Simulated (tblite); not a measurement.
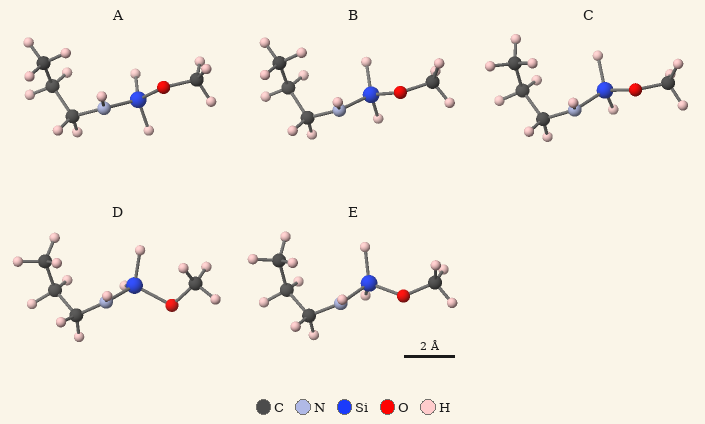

5 geometries from one relaxation of C$_{4}$H$_{13}$NOSi, in shuffled order. Style: ball-and-stick. Shown face on.

Method: GFN2-xTB geometry optimisation, gas phase in tblite. 

Q: Put them in the order of the run, from the start to the converged end.

A: D, E, C, B, A. They are steps 0, 32, 60, 97, 179, at +0.996 eV, +0.288 eV, +0.155 eV, +0.032 eV relative to the last. The energy falls by 0.996 eV in 179 geometry steps. The largest move after the best rigid fit is that of an H atom, 2.06 Å. Largest moves by element: H 2.06 Å, O 1.34 Å, Si 0.48 Å, C 0.37 Å, N 0.27 Å. Near-neighbour distances that change, for instance: O–Si 1.713 → 1.625 Å, C–H 1.125 → 1.088 Å, C–O 1.413 → 1.388 Å, C–N 1.416 → 1.437 Å. Bond angles that change, for instance: Si–O–C 109.2° → 125.6°, N–Si–O 111.5° → 100.3°, N–Si–H 107.3° → 118.1°. Among other motions, groups turn about C–O by about 135°, O–Si by about 70°, N–Si by about 60°.

The GFN2-xTB geometry optimisation behind this (20 atoms in its input) took 2.1 s (wall time) on one thread of Arm Neoverse N1, with a peak memory of 0.18 GiB. The host was shared, so the time is rough.
